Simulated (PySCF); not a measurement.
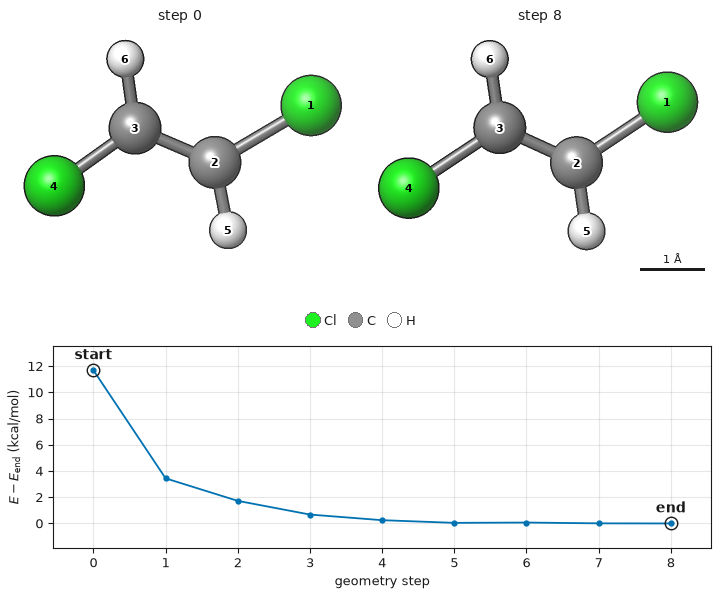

First and last geometry of a relaxation of C2H2Cl2, with the history of the run. The picture is a ball-and-stick view, seen face on.

The start comes from MMFF94s. Its atoms were then displaced at random by about 0.03 Å.

All numbers below come from PBE0-D3(BJ)/def2-SVP geometry optimisation, gas phase (PySCF). 

### Read the history and describe the run.

It converged. Over 8 geometry steps the energy falls by 11.7 kcal/mol. The atom that moves furthest after the best rigid fit is Cl4 (0.095 Å). By element the largest moves are Cl 0.095 Å, C 0.076 Å, H 0.070 Å. Among the contacts that change: C3–Cl4 1.562 → 1.719 Å, Cl1–C2 1.760 → 1.719 Å, C2–C3 1.371 → 1.333 Å, C3–H6 1.103 → 1.092 Å. Among the angles between lasting bonds that change: Cl1–C2–H5 109.4° → 115.2°, Cl1–C2–C3 126.3° → 121.8°, Cl4–C3–H6 117.3° → 115.1°. Cost: 23 s on 1 thread of Arm Neoverse N1, on a shared host.
